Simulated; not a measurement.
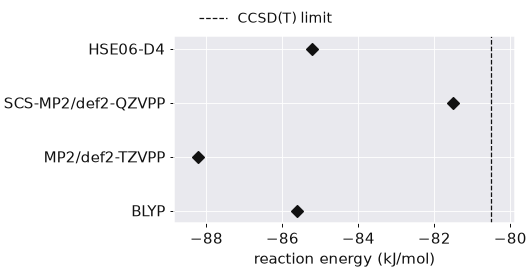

Electronic reaction energy of CH₄Ge ([CH3][GeH]) [singlet] + CH₄OSSn ([OH][SnH]1[CH2][S]1) → CH₄GeO ([CH3][Ge][OH]) [singlet] + CH₄SSn ([CH2]1[S][SnH2]1) (SMILES in brackets) at several levels (functionals in def2-TZVPP unless a basis is named), isolated molecules at PBE0-D4 triple-zeta geometries, minima by their frequencies, no zero-point or thermal terms. The line is frozen-core CCSD(T) at the basis limit (MP2 extrapolated from triple and quadruple zeta, plus CCSD(T) less MP2 in a smaller set). No dispersion term is added to BLYP. The distance of SCS-MP2/def2-QZVPP and MP2/def2-TZVPP to the limit includes basis error. Core potentials past Kr. The limit lies 4.2 kJ/mol from CCSD(T)/def2-TZVPP, so the line itself is uncertain by a part of that.

### Which level comes closest to the line (CCSD(T) limit), and which misses most?

Closest SCS-MP2/def2-QZVPP (−81.5 kJ/mol), against −80.5 kJ/mol; farthest MP2/def2-TZVPP (−88.2 kJ/mol).

### What do zero-point energy and temperature add?

Zero-point change 2.9 kJ/mol; at 298.15 K and 1 bar the CCSD(T) limit plus thermal terms gives an enthalpy of reaction of −79.2 and a free energy of −78.2 kJ/mol (harmonic PBE0-D4 modes, ideal gas).

Known limits of this run: no scalar relativity up to krypton; outer-core shells are correlated without core-valence functions, which makes the correlated values less sure; spin-orbit coupling is left out, and with Sn it can shift these values.
